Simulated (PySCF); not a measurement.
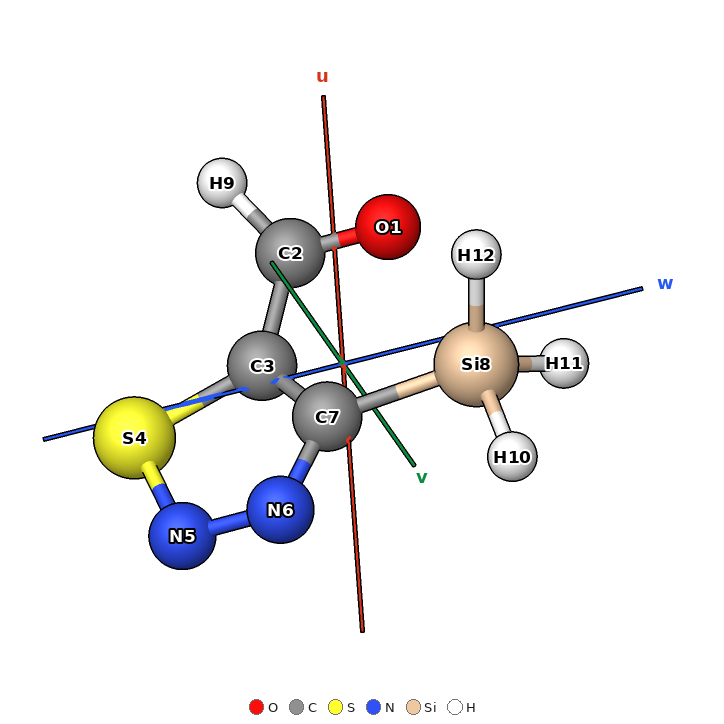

The lines u, v and w are the principal axes of the static dipole polarisability. Geometry: a distorted geometry made from a computed GFN2-xTB structure, not a minimum. Computed with ωB97X-D/def2-SVPD (PySCF 2.14.0).

**Along which axis is the molecule most polarisable, and along which least?**

Most along w (nearly parallel to the O1–C2 bond), least along v.

**Give the three principal values.**

u 102.7, v 64.8, w 122.5 bohr³; mean 96.7, anisotropy 50.8 bohr³.

The TDDFT wB97X-D/def2-SVPD run behind this (12 atoms in its input) took 30 s of wall time on one thread of Intel Xeon Platinum 8559C, with a peak memory of 0.92 GiB. The host was shared with other jobs, which can slow a run.
